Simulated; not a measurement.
# Stack of 1T-ZrS2 under arsenene, shifted by two thirds of the diagonal in a perpendicular field, part 2 of 3

Wanted: the out-of-plane response of the stack of 1T-ZrS2 under arsenene, shifted by two thirds of the diagonal. A positive field points along +c.

Plane-wave DFT, PBE-D3(BJ), built-in PAW (the session's first sound run).

So far. Step 2 (Relaxing the slab): The lattice constant a goes from 3.645 to 3.613 Å.

**3. Single point, field 0**

A sawtooth potential applies the field, turning back in the middle of the vacuum. With the dipole correction the typed value is the field outside the slab. The induced dipole is small, so the SCF threshold is tight.

The cell differs from the one that the last finished run ended in (c 38.902 → 25.782 Å).

input.yaml

```yaml
crystal:
  lattice:
    - [3.6129434884, 0.0, 0.0]
    - [-1.8064717442, 3.1289008434, 0.0]
    - [0.0, 0.0, 25.7821576241]
  atoms:
    - { symbol: S, position: [0.6666666667, 0.3333333333, 0.3490786198] }
    - { symbol: Zr, position: [0.0, 0.0, 0.40632987] }
    - { symbol: S, position: [0.3333333333, 0.6666666667, 0.4635034798] }
    - { symbol: As, position: [0.3333333333, 0.6666666667, 0.5971521443] }
    - { symbol: As, position: [0.0, 0.0, 0.6509213802] }
kpoints:
  mp_grid: { grid: [18, 18, 1] }
  band_path:
    path: [[0, 0, 0], [0.5, 0, 0], [0.33333333, 0.33333333, 0], [0, 0, 0]]
    npoints: 16
hamiltonian:
  xc: pbe
  dispersion: d3bj
scf:
  occupations: { method: fermi_dirac, width: 0.05 }
  convergence: { dr2_threshold: 1.0e-10 }
efield:
  axis: 3
  dipole_correction: true
  ramp_position: 0.97
  ramp_width: 0.06
  amplitude: 0
output:
  dos: { projected: true, e_range: [-6, 5] }
  bader: true
  write_potential: true
  write_density: true
  volumetric_format: npy
  elf: true
```

Run with:

```bash
dft run input.yaml --threads 4 --pin off --max-ram 6144MiB --backend cpu --events-out ev --progress --plain --runs-dir out
```

Numbers of over 12 decimals in the logs are rounded to 6 here.

Log:

```text
[...]
Crystal: 5 atoms, lattice volume = 291.455 Å³
Basis set: ecut = 420 eV, 5619 PW (Γ)
Bands: 33, of which v1, the nominal top of the filled ones, is band 27 counted from 1 (26 counted from 0)
Symmetry: 6 space group operations
[...]
k-points: 37 of 324 (time reversal used)
[...]
SCF iter   1: F=—  HF=-15706.247405 eV  |F-HF|=—  |Δ(HF+E_count)|=         —  Δρ=1.00e-3  dr2=3.86e-2  ethr=1.77e-3  p=0.062 e·Å  D=3.82e-2 V/Å  ΔV_dip=-0.99 eV  dr2_dipole=1.44e-2  V_vac-E_F(+/−)=4.78/5.76 eV  ⟨swp⟩=7.7  Hψ=5539  notcnv=0
efield: sawtooth ramp at fractional position 0.9700 (set: `efield.ramp_position`, or a place that a band, a saddle search or an elastic batch's reference lends), width 0.0600; the density the first Hamiltonian is built on has a dipole p = 0.062 e·Å; the dipole correction subtracts the counter field D = 3.82e-2 V/Å, which shifts the + side's vacuum level by -0.99 eV against the − side's; the planar-averaged density in the ramp window peaks in size at 9.9e-6 e/Å³
[...]
SCF iter   2: F=—  HF=-15706.240619 eV  |F-HF|=—  |Δ(HF+E_count)|=   6.79e-3  Δρ=1.21e-3  dr2=1.93e-2  ethr=7.15e-5  p=0.025 e·Å  D=1.54e-2 V/Å  ΔV_dip=-0.40 eV  dr2_dipole=3.62e-3  V_vac-E_F(+/−)=5.15/5.54 eV  ⟨swp⟩=2.2  Hψ=2035  notcnv=0  defer=33
[...]
SCF iter  12: F=-15706.237885 eV  HF=-15706.237885 eV  |F-HF|=2.55e-11  |Δ(HF+E_count)|=  2.53e-10  Δρ=5.46e-8  dr2=3.05e-11  ethr=1.00e-12  p=0.028 e·Å  D=1.71e-2 V/Å  ΔV_dip=-0.44 eV  dr2_dipole=1.01e-11  V_vac-E_F(+/−)=5.17/5.61 eV  ⟨swp⟩=8.2  Hψ=3441  notcnv=0
SCF 1 converged in 12 iterations: F = -15706.237885 eV  dr2 = 3.05e-11
[...]
NSCF: frozen V_eff on 49 k-points
efield: sawtooth ramp at fractional position 0.9700 (kept from the solve that this one continues, or follows in the run), width 0.0600; the density the first Hamiltonian is built on has a dipole p = 0.028 e·Å; the dipole correction subtracts the counter field D = 1.71e-2 V/Å, which shifts the + side's vacuum level by -0.44 eV against the − side's; the planar-averaged density in the ramp window peaks in size at 3.0e-7 e/Å³
WARN: The output density's exchange-correlation potential varies sharply where the density is thin. Do not read a vacuum level from v_tot or v_xc, or from such a field of the output density. On a cell that repeats whose density bears no net charge and no dipole along the vacuum's axis use v_es (v_loc + v_h of the components); under efield.dipole_correction with no amplitude use v_es + v_field, which holds any externa [...]
SCF converged after 12 iterations
Free energy (F): -15706.237885 eV
[...]
Internal energy: -15706.237442 eV  (E = F + TS)
E sigma→0 (E₀):  -15706.237664 eV
Entropy (-TS):   -0.000443 eV (-0.089 meV/atom)
Fermi energy:    -0.042649 eV
Dipole field:    D = 0.017124 V/Å  (p = 0.027582 e·Å, saw-weighted, corrected)
Work function:   Φ+ = 5.1696 eV   Φ− = 5.6111 eV
Levels:          The Fermi level and band energies are counted from a zero that moves with the ramp; work functions are not
[...]
--- Band table (eV; the first three rows and the last of 37) ---
  k-point 0: bands = [... 23 lower, -0.8260, -0.4821, -0.2896, -0.2896, 0.8755, 0.8755, 1.5582, 1.9279, ... 2 higher]
  k-point 1: bands = [... 23 lower, -0.9281, -0.7532, -0.4503, -0.3848, 0.9186, 0.9984, 1.7176, 2.1968, ... 2 higher]
  k-point 2: bands = [... 23 lower, -1.5339, -1.1588, -0.6293, -0.4051, 0.9314, 1.2872, 1.8926, 2.3887, ... 2 higher]
  k-point 36: bands = [... 23 lower, -2.7171, -2.5250, -2.2012, -1.9585, 1.7040, 1.7423, 2.3203, 2.3613, ... 2 higher]
--- Bader charges: 5 sites ---
  site symbol  charge [e]  shift [e]
     0      S     -1.0336     0.0006
     1     Zr      2.0594     0.0012
     2      S     -1.0556     0.0006
     3     As      0.0336     0.0000
     4     As     -0.0039     0.0000
  estimated error of the sums over rays = 8.1e-4 e
```

Wall time 28 s (4 threads of Arm Neoverse V2, shared host); peak memory 0.79 GiB.

In the SCF lines HF is the Harris–Foulkes energy and dr2 the Hartree energy of the density residual, in eV; the loop may stop once dr2 is under the threshold and the program's other checks hold. Hψ counts applications of the Hamiltonian.

Numbers from this step:

```yaml
energy_at_zero_smearing: -15706.2377 eV
dipole_along_the_normal: 0.02758 e·Å
gap_along_the_path: 0.4680 eV
smallest_direct_gap_along_the_path: 1.092 eV
step_between_the_vacuum_levels: -0.4415 eV
ionisation_energy_upper_face: 5.417 eV
electron_affinity_upper_face: 4.949 eV
ionisation_energy_lower_face: 5.858 eV
gap_the_smaller_of_path_and_mesh: 0.4680 eV
```

Running mean over a fixed 2.7 Å (it still follows the layers) of the planar mean; the ramp of the sawtooth is left out. Table of electron's electrostatic potential energy less the Fermi level by z:

```csv
z (Å),electron's electrostatic potential energy less the Fermi level (eV)
4,5.61
6,5.59
8,1.32
10,-8.70
12,-3.77
14,2.24
16,-2.67
18,2.24
20,5.13
22,5.17
```

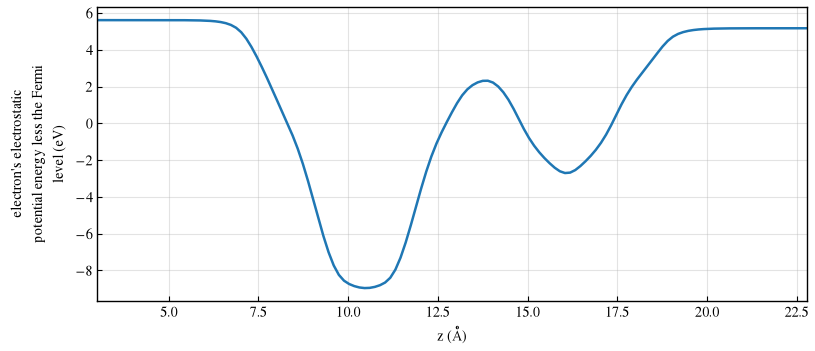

Electron's electrostatic potential energy less the Fermi level, plotted against z.

The density of states has structure finer than the step of the table below, so its rows give means over 0.5 eV, whole bins alone (the curve runs from -6 to 2.22 eV). Peaks (eV: height): -4.04: 12.5, -3.93: 10.9, -3.71: 8.91, -3.30: 11.2, -3.19: 17.9, -3.11: 11.5, -0.35: 7.11.

The density of states by energy, zero at the Fermi level of the run, which the smearing sets inside the gap; means over each step:

```csv
energy (eV),density of states (states/eV a cell)
-5.5,0
-5.0,0.900
-4.5,2.74
-4.0,5.32
-3.5,4.85
-3.0,6.13
-2.5,3.67
-2.0,4.85
-1.5,4.20
-1.0,1.69
-0.5,1.91
0.0,0.0256
0.5,1.21
1.0,2.14
1.5,2.25
```

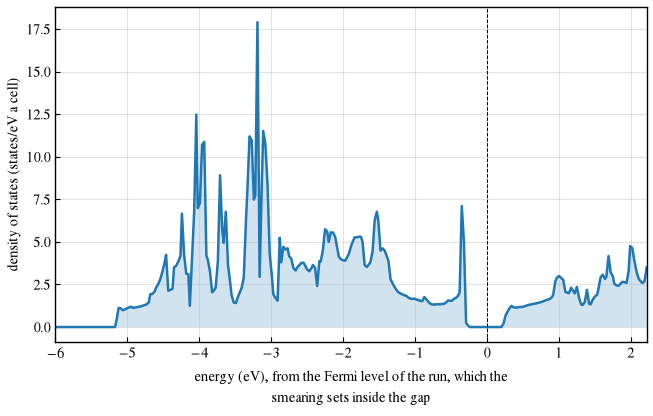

Density of states against energy.

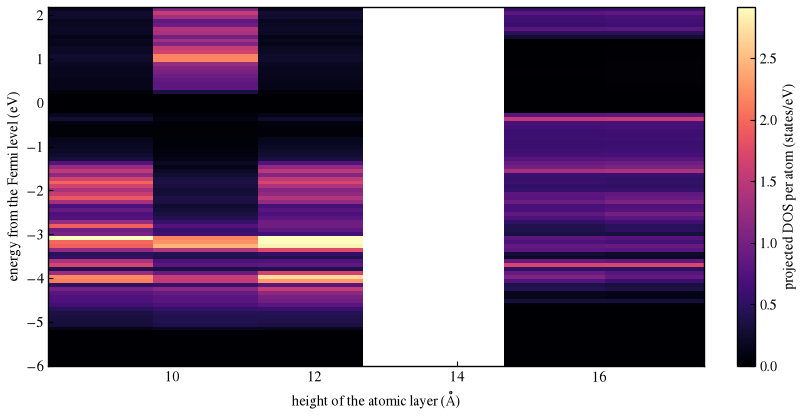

Projected DOS per atom over height of the atomic layer and energy from the Fermi level. Layers: S Zr S As As from below.

The electronic bands at the labelled points (eV, zero at the Fermi level of the run, which the smearing sets inside the gap):

```csv
point,band 24,band 25,band 26,band 27,band 28,band 29,band 30,band 31
Γ,-0.78,-0.44,-0.25,-0.25,0.92,0.92,1.60,1.97
M,-2.23,-2.11,-1.70,-1.57,0.22,1.79,2.77,2.96
K,-2.67,-2.48,-2.16,-1.92,1.75,1.78,2.36,2.40
Γ,-0.78,-0.44,-0.25,-0.25,0.92,0.92,1.60,1.97
```

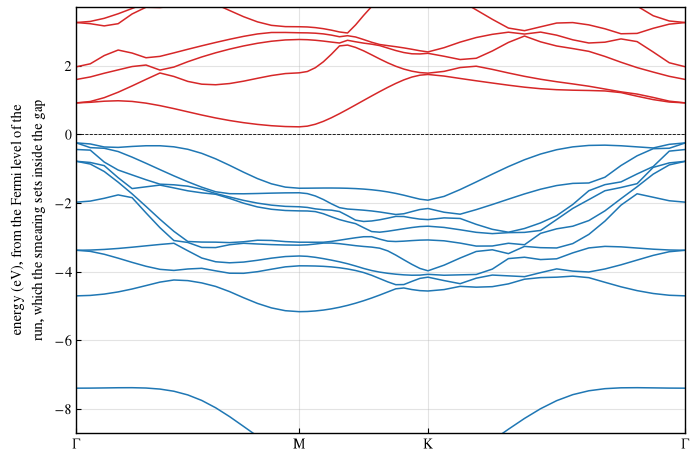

Electronic bands along the path; lines of filled and empty bands in two colours.

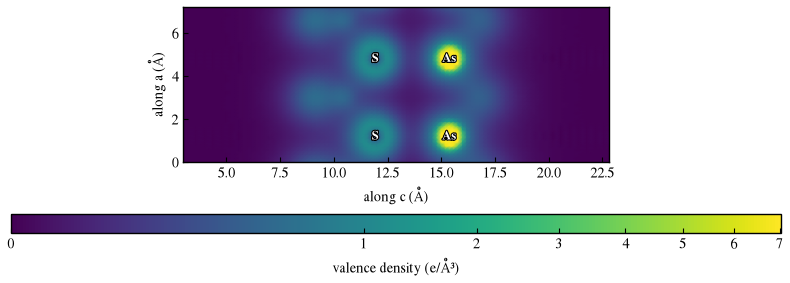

Valence density in the ca plane at fractional y = 0.667, with atoms of S and As within 0.2 Å of it. It is the smooth field of the valence electrons, not physical close to the nuclei. The colour scale is stretched toward low values. The far vacuum is left out of the map.

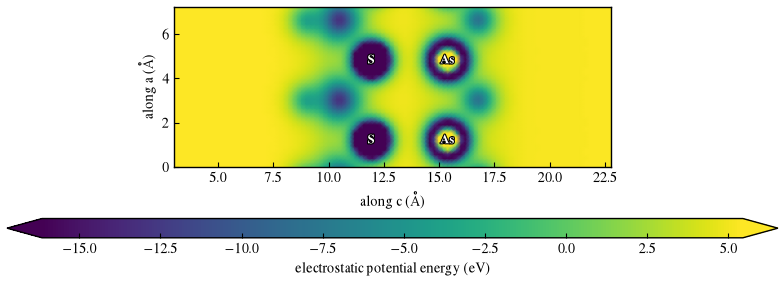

Electrostatic potential energy in the ca plane at fractional y = 0.667, with atoms of S and As within 0.2 Å of it. With pseudopotentials it is smooth inside the atoms' cores, unlike the true potential. The far vacuum is left out of the map.

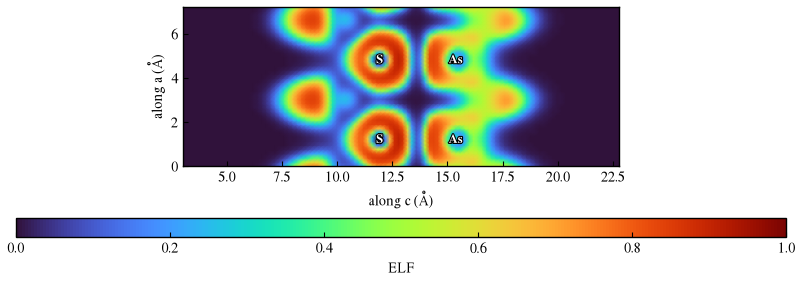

ELF in the ca plane at fractional y = 0.667, with atoms of S and As within 0.2 Å of it. It is the smooth field of the valence electrons, not physical close to the nuclei. The far vacuum is left out of the map.

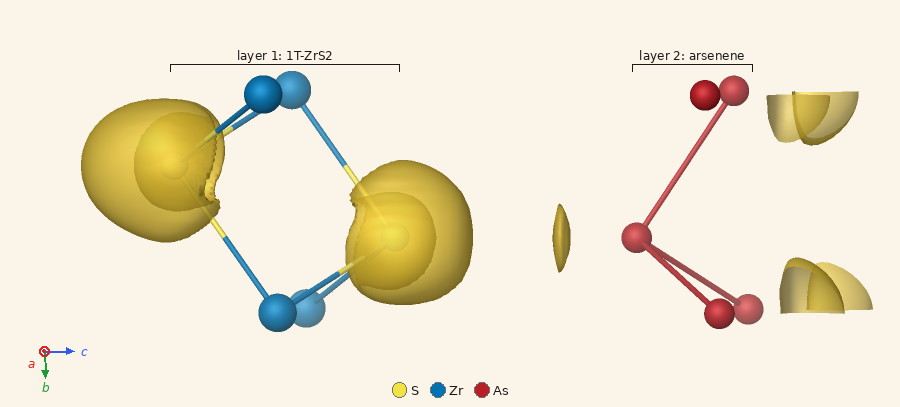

Surface of ELF = 0.83. Bonds to atoms that aren't drawn are left out.

The gap is 0.47 eV, with the valence edge 5.42 eV and the conduction edge 4.95 eV under the upper vacuum level.

**4. Single point, field 0.1 V/Å**

Changes to input.yaml since step 3:

```diff
@@ -27,6 +27,4 @@
   ramp_width: 0.06
-  amplitude: 0
+  amplitude: 0.1
 output:
-  dos: { projected: true, e_range: [-6, 5] }
-  bader: true
   write_potential: true
@@ -34,2 +32 @@
   volumetric_format: npy
-  elf: true
```

Log:

```text
[...]
Crystal: 5 atoms, lattice volume = 291.455 Å³
Basis set: ecut = 420 eV, 5619 PW (Γ)
Bands: 33, of which v1, the nominal top of the filled ones, is band 27 counted from 1 (26 counted from 0)
Symmetry: 6 space group operations
[...]
k-points: 37 of 324 (time reversal used)
[...]
k-point 0: bands = [... 23 lower, -0.8469, -0.4402, -0.2444, -0.2444, 0.8567, 0.8567, 1.5705, 1.9434, ... 2 higher]
  k-point 1: bands = [... 23 lower, -0.9490, -0.7066, -0.4110, -0.3395, 0.8998, 0.9794, 1.7079, 2.2347, ... 2 higher]
  k-point 2: bands = [... 23 lower, -1.5046, -1.1795, -0.5840, -0.3668, 0.9125, 1.2681, 1.8770, 2.4322, ... 2 higher]
  k-point 36: bands = [... 23 lower, -2.7482, -2.5429, -2.1549, -1.9273, 1.6851, 1.7871, 2.3025, 2.3437, ... 2 higher]
[key lines of the parts left out:]
SCF converged after 14 iterations
Free energy (F): -15706.243572 eV
Fermi energy:    -0.032359 eV
Dipole field:    D = 0.053523 V/Å  (p = 0.086209 e·Å, saw-weighted, corrected)
```

Wall time 17 s (4 threads); peak memory 0.79 GiB; 65 s of CPU time.

The dipole is 0.0862 e·Å, 0.0586 e·Å from its value without field, and the gap 0.404 eV.

**5. Single point, field -0.1 V/Å**

Changes to input.yaml since step 4:

```diff
@@ -27,3 +27,3 @@
   ramp_width: 0.06
-  amplitude: 0.1
+  amplitude: -0.1
 output:
```

Log:

```text
[...]
Crystal: 5 atoms, lattice volume = 291.455 Å³
Basis set: ecut = 420 eV, 5619 PW (Γ)
Bands: 33, of which v1, the nominal top of the filled ones, is band 27 counted from 1 (26 counted from 0)
Symmetry: 6 space group operations
[...]
k-points: 37 of 324 (time reversal used)
[...]
k-point 0: bands = [... 23 lower, -0.8034, -0.5262, -0.3387, -0.3387, 0.8962, 0.8962, 1.5380, 1.9179, ... 2 higher]
  k-point 1: bands = [... 23 lower, -0.9057, -0.8035, -0.4915, -0.4338, 0.9394, 1.0192, 1.7248, 2.1588, ... 2 higher]
  k-point 2: bands = [... 23 lower, -1.5507, -1.1364, -0.6783, -0.4451, 0.9521, 1.3081, 1.9080, 2.3428, ... 2 higher]
  k-point 36: bands = [... 23 lower, -2.6842, -2.5081, -2.2483, -1.9911, 1.6936, 1.7248, 2.3397, 2.3812, ... 2 higher]
[key lines of the parts left out:]
SCF converged after 14 iterations
Free energy (F): -15706.238045 eV
Fermi energy:    -0.052962 eV
Dipole field:    D = -0.019082 V/Å  (p = -0.030736 e·Å, saw-weighted, corrected)
```

Elapsed: 17 s, on 4 threads; peak memory 0.78 GiB; 66 s of CPU time.

The dipole is -0.0307 e·Å, -0.0583 e·Å from its value without field, and the gap 0.538 eV.

**6. Single point, field 0.5 V/Å**

Changes to input.yaml since step 5:

```diff
@@ -27,3 +27,3 @@
   ramp_width: 0.06
-  amplitude: -0.1
+  amplitude: 0.5
 output:
```

Log:

```text
[...]
Crystal: 5 atoms, lattice volume = 291.455 Å³
Basis set: ecut = 420 eV, 5619 PW (Γ)
Bands: 33, of which v1, the nominal top of the filled ones, is band 27 counted from 1 (26 counted from 0)
Symmetry: 6 space group operations
[...]
k-points: 37 of 324 (time reversal used)
[...]
k-point 0: bands = [... 23 lower, -0.9091, -0.3012, -0.1064, -0.1064, 0.8057, 0.8057, 1.5757, 2.0272, ... 2 higher]
  k-point 1: bands = [... 23 lower, -1.0106, -0.5633, -0.2793, -0.2015, 0.8481, 0.9278, 1.6681, 2.3637, ... 2 higher]
  k-point 2: bands = [... 23 lower, -1.3843, -1.2404, -0.4458, -0.2374, 0.8604, 1.2157, 1.8240, 2.5713, ... 2 higher]
  k-point 36: bands = [... 23 lower, -2.8490, -2.6024, -2.0019, -1.8241, 1.6336, 1.9221, 2.2520, 2.3003, ... 2 higher]
[key lines of the parts left out:]
SCF converged after 13 iterations
Free energy (F): -15706.325507 eV
Fermi energy:    0.006451 eV
Dipole field:    D = 0.201485 V/Å  (p = 0.324529 e·Å, saw-weighted, corrected)
```

Elapsed: 17 s, on 4 threads; peak memory 0.78 GiB.

The dipole is 0.325 e·Å, 0.297 e·Å from its value without field, and the gap 0.211 eV.

**7. Single point, field -0.3 V/Å**

Changes to input.yaml since step 6:

```diff
@@ -27,4 +27,6 @@
   ramp_width: 0.06
-  amplitude: 0.5
+  amplitude: -0.3
 output:
+  dos: { projected: true, e_range: [-6, 5] }
+  bader: true
   write_potential: true
@@ -32 +34,2 @@
   volumetric_format: npy
+  elf: true
```

Log:

```text
[...]
Crystal: 5 atoms, lattice volume = 291.455 Å³
Basis set: ecut = 420 eV, 5619 PW (Γ)
Bands: 33, of which v1, the nominal top of the filled ones, is band 27 counted from 1 (26 counted from 0)
Symmetry: 6 space group operations
[...]
k-points: 37 of 324 (time reversal used)
[...]
k-point 36: bands = [... 23 lower, -2.6143, -2.4957, -2.3274, -2.0582, 1.5854, 1.7703, 2.3814, 2.4258, ... 2 higher]
--- Bader charges: 5 sites ---
  site symbol  charge [e]  shift [e]
     0      S     -1.0190     0.0006
     1     Zr      2.0610     0.0012
     2      S     -1.0615     0.0006
     3     As      0.0465     0.0000
     4     As     -0.0271     0.0000
  estimated error of the sums over rays = 8.5e-4 e
[key lines of the parts left out:]
SCF converged after 13 iterations
Free energy (F): -15706.255805 eV
Fermi energy:    -0.072982 eV
Dipole field:    D = -0.091109 V/Å  (p = -0.146748 e·Å, saw-weighted, corrected)
```

It took 28 s on 4 threads; peak memory 0.78 GiB.

The dipole is -0.147 e·Å, -0.174 e·Å from its value without field, and the gap 0.691 eV.

(Continued in part 3 of 3.)

[Logs are printed without paths, hosts, clocks, repeated set-up lines and the standing remarks that a program may print on its own settings, such as how far it seeks lower states.]

[Hosts, paths, dates, database ids (printed as entryN), source tags and the programs' standing remarks are cut or masked in the printed files.]

[Maps of the electrostatic potential energy from the program leave out the sawtooth potential of an applied field or a dipole correction, so their vacuum need not be flat; planar profiles and work functions include it.]
